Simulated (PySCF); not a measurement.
Input

```
{"job": {"kind": "nmr", "xc": "PBE0", "basis": "pcSseg-1"}, "charge": 0, "multiplicity": 1}
C      1.838725     0.130147     0.197602
C      0.371675    -0.009057     0.053955
C     -0.539743    -0.956099     0.337284
C     -1.733017    -0.176774    -0.167231
C     -0.670677     0.899096    -0.485348
O     -0.707501     1.994144    -0.964923
H      2.070239     0.993092     0.820978
H      2.292189     0.300409    -0.778261
H      2.270760    -0.762376     0.644341
H     -0.476739    -1.937375     0.771578
H     -2.244267    -0.588800    -1.036458
H     -2.470446     0.112908     0.580455
```

Command:

```sh
OMP_NUM_THREADS=1 python probes_run.py task.json out
```

Geometry: GFN2-xTB.

Level of theory: PBE0/pcSseg-1, SCF density, gas phase, non-relativistic in PySCF 2.14.0.

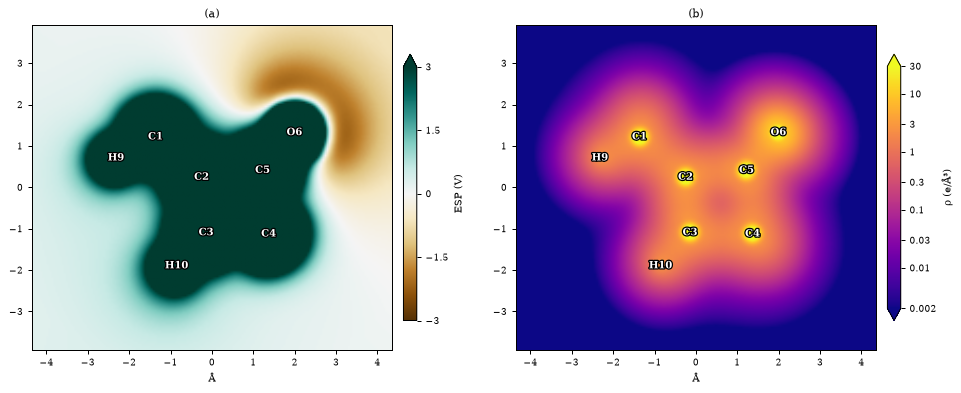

C5H6O. (a) molecular electrostatic potential; (b) electron density on the plane of atoms C4, C5 and O6.

Interpret the plot.

- The section cuts through C, O and H sites.
- C–O (1.20 Å): ρ is about 3.4 e/Å³ halfway.
- C–C (1.34 Å): ρ at the midpoint is about 2.3 e/Å³.
- C–H (1.07 Å): the density is about 2.1 e/Å³ at the midpoint.
- C–C (1.48 Å): ρ at the midpoint is about 1.8 e/Å³.
- C–C (1.55 Å): ρ at the midpoint is about 1.6 e/Å³.
- Outside the dense part of the molecule the potential is most negative (−2.1 V) near O6.

A run of the PBE0/pcSseg-1 NMR shielding calculation behind this (12 atoms in its input) took 14 s of wall time on one thread of Arm Neoverse V1, with a peak memory of 0.64 GiB. The host was shared with other jobs, which can slow a run.
